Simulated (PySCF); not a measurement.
Run report: CH5P, excited-state calculation

System: CH5P.
Method: TDDFT PBE0/def2-SVPD, vertical, gas phase, core orbitals frozen in the response (PySCF 2.14.0).

The geometry comes from this level: GFN2-xTB.

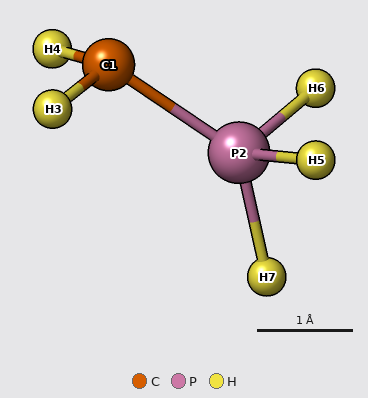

*The input geometry (ball-and-stick view, seen at an oblique angle; atoms are numbered from 1 in the order of the input).*

**The input**
```
{"job": {"kind": "uv", "xc": "PBE0", "basis": "def2-SVPD", "nstates": 6, "ntriplets": 2}, "charge": 0, "multiplicity": 1}
C      1.124098     0.109215     0.172416
P     -0.554891    -0.011474    -0.003963
H      1.548659     0.743612    -0.602827
H      1.584701    -0.876616     0.176927
H     -1.130670     1.234702     0.136861
H     -1.088728    -0.696663     1.068287
H     -1.479836    -0.497872    -0.974777
```

The first line tells a small driver script what to run in PySCF; the rest is the geometry in Å.

Run on 1 CPU thread, shared host.

Run as:
```bash
OMP_NUM_THREADS=1 python <driver script> task.json out
```

**Log**
```
coarse grid: 5816 points
cycle   1  E = -381.9552406931  dE =  1.357e-01  |g| = 4.395e-01  |ddm| = 2.660e+00
cycle   2  E = -381.8335602025  dE =  1.217e-01  |g| = 7.371e-01  |ddm| = 1.333e+00
cycle   3  E = -382.0135912398  dE = -1.800e-01  |g| = 3.207e-02  |ddm| = 8.602e-01
cycle   4  E = -382.0139473246  dE = -3.561e-04  |g| = 1.399e-02  |ddm| = 8.988e-02
cycle   5  E = -382.0140154173  dE = -6.809e-05  |g| = 2.459e-03  |ddm| = 2.847e-02
cycle   6  E = -382.0140173338  dE = -1.916e-06  |g| = 2.328e-04  |ddm| = 4.956e-03
final grid: 50000 points
cycle   7  E = -382.0567055644  dE = -6.650e-06  |g| = 4.935e-03  |ddm| = 4.566e-02
cycle   8  E = -382.0566951930  dE =  1.037e-05  |g| = 7.645e-03  |ddm| = 1.293e-02
cycle   9  E = -382.0567122816  dE = -1.709e-05  |g| = 3.278e-04  |ddm| = 8.441e-03
cycle  10  E = -382.0567123238  dE = -4.216e-08  |g| = 4.525e-05  |ddm| = 7.024e-04
cycle  11  E = -382.0567123244  dE = -6.061e-10  |g| = 2.109e-05  |ddm| = 1.018e-04
```

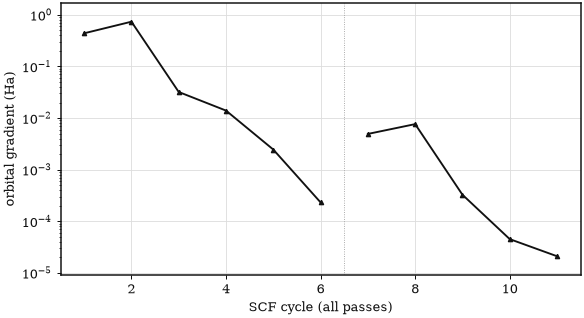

*Convergence of the self-consistent field: orbital gradient against the SCF cycle. The dotted line marks the change from a coarse to the final integration grid.*

The first 6 cycles use a coarse grid, the final grid takes over at cycle 7, and the field converges after 11 cycles in all.

```
converged SCF energy = -382.0567123244

Static polarisability (au): isotropic 43.778, principal 36.026 37.231 58.077

Singlet excitations
state   eV       nm        f      main configurations
  1   4.6726    265.3   0.07790   H->L 0.84, H->L+1 0.13
  2   5.0350    246.2   0.04715   H->L+1 0.87, H->L 0.12
  3   5.1150    242.4   0.00045   H->L+2 1.00
  4   6.4455    192.4   0.07869   H->L+3 0.91
  5   6.9057    179.5   0.01383   H->L+4 0.99
  6   7.1058    174.5   0.01092   H->L+5 0.95

Triplet excitations (Tamm-Dancoff, eV): 3.6493 4.7722
```

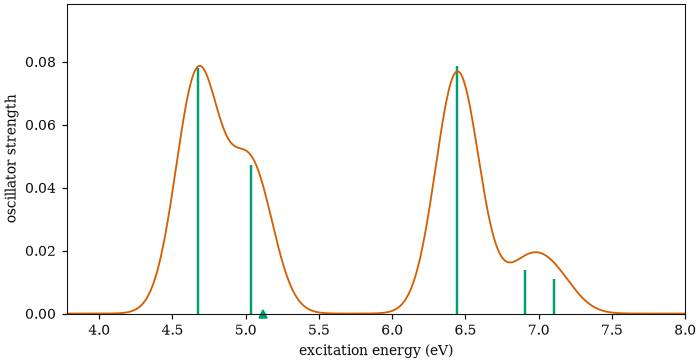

*Computed excitations as sticks (degenerate states added up, dark ones marked on the axis), with a Gaussian envelope of 0.35 eV full width at half maximum, scaled to the tallest.*

Of the 6 states the lowest lies at 4.67 eV (f = 0.078); the strongest line is at 6.45 eV, or 192 nm (f = 0.079).

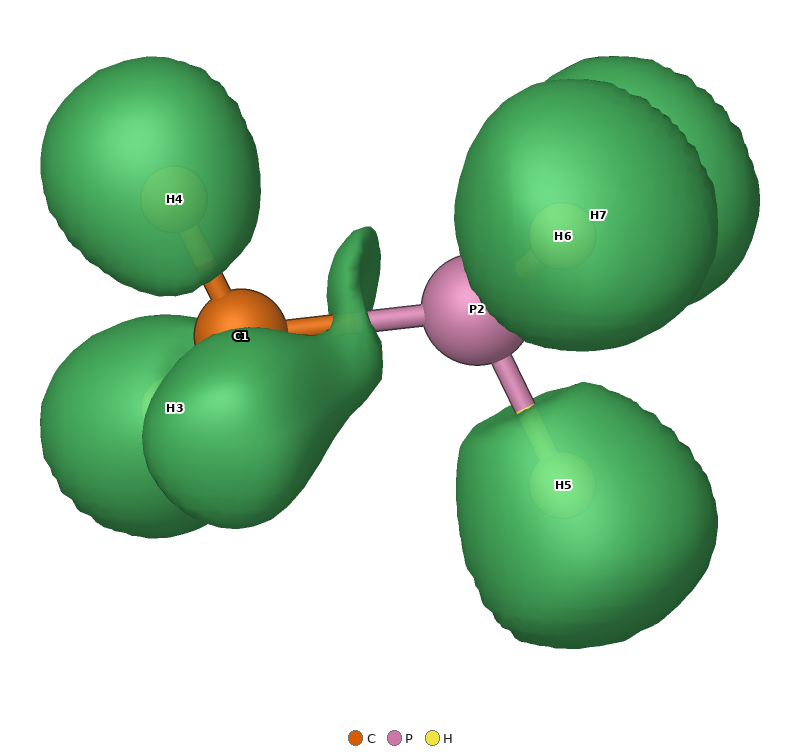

*Isosurface of the ELF at 0.85 (green), seen at an oblique angle. Only the valence region is drawn (cores and ρ < 0.01 e/Å³ removed).*

Profiles from the grid: C–P (1.69 Å): the ELF peaks at about 0.90 between the atoms, which marks localised, shared-pair bonding. C–H (1.09 Å): the ELF climbs to about 1 towards the hydrogen, as it does in any bond to H (a covalent bond by its length).

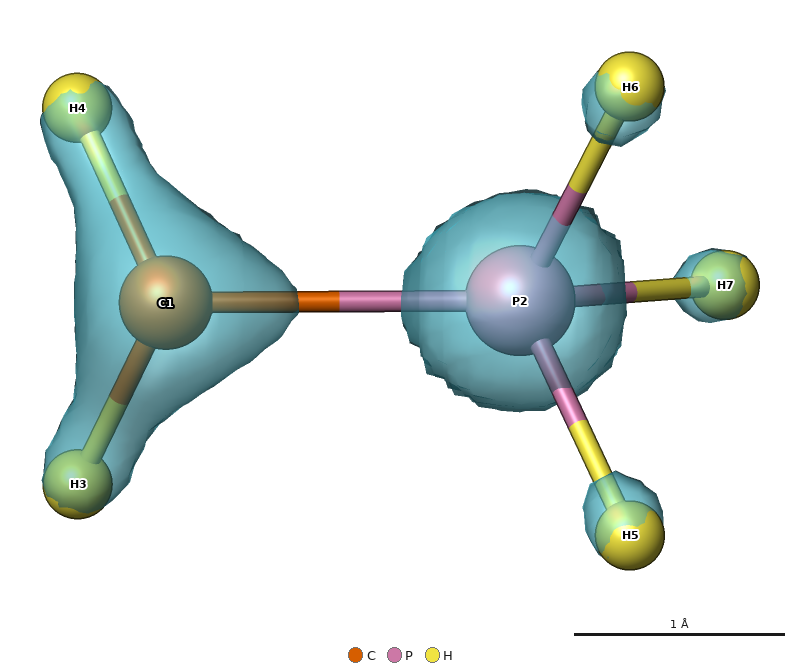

*Isosurface of the total electron density at 1.5 e/Å³ (cyan), seen face on.*

At this value the surface falls into five separate pieces. It is pinched off along the C–P (1.69 Å) and P–H (1.38 Å) contacts. On the grid the lowest density along these lines, outside the cores, is 1.3 e/Å³ (C–P, 1.69 Å), 1.8 e/Å³ (C–H, 1.09 Å) and 1.1 e/Å³ (P–H, 1.38 Å).

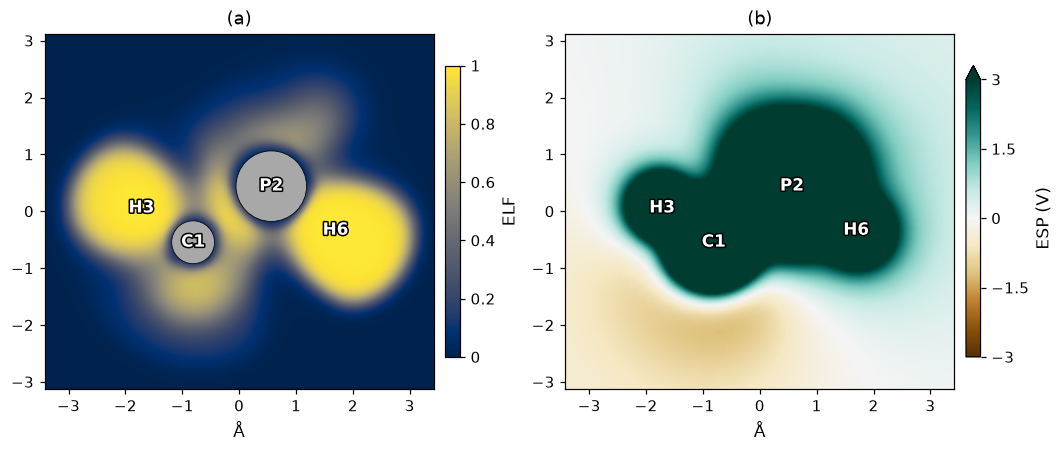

*(a) electron localisation function; (b) molecular electrostatic potential on the plane of atoms P2, C1 and H3. Grey discs, where drawn, cover atomic cores.*

C–P (1.69 Å): the ELF peaks at about 0.90 between the atoms, as expected for localised, shared-pair bonding. P–H (1.38 Å): the ELF climbs to about 1 towards the hydrogen.

**Key numbers**

| quantity | value |
| --- | --- |
| outcome | converged |
| total energy | −382.056712 hartree |
| HOMO | −5.69 eV |
| LUMO | 0.23 eV |
| dipole moment | 2.45 D |
| mean polarisability | 43.78 a.u. |
| lowest singlet excitation | 4.67 eV |
| wall time | 3 s |
| peak memory | 0.37 GiB |

Hardware used: one thread of AMD EPYC 7B13. The machine was shared with other jobs.
